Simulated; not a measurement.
# Density of states of amorphous (GeTe)₂₄(Sb₂Te₃)₅ by PBE and r²SCAN

Amorphous (GeTe)₂₄(Sb₂Te₃)₅. The cell has 73 atoms. It was melted and quenched with a machine-learned potential, then relaxed with PBE. The same atoms were then run with PBE and r²SCAN, each at the Γ point alone. Each curve has its zero at its own highest filled level.

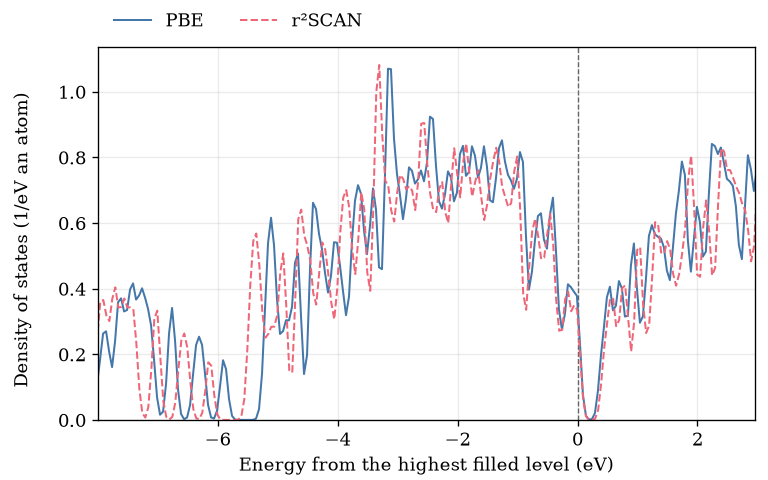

```
functional  gap (eV)
       PBE      0.41
    r²SCAN      0.46
```

From PBE to r²SCAN the gap grows by 0.05 eV, from 0.41 to 0.46 eV. Spin–orbit coupling is left out.

Values given without a source come from calculations.

Measured cost of the runs behind these results (SCF and DOS, Ge24Sb10Te39, 73 atoms, k-mesh 1×1×1), all on 4 threads of Arm Neoverse V2, shared host:

| level | cutoff | wall time |
| --- | --- | --- |
| PBE+D3(BJ) | 420 eV | 39 s |
| r2SCAN+D3(BJ) | 500 eV | 100 s |
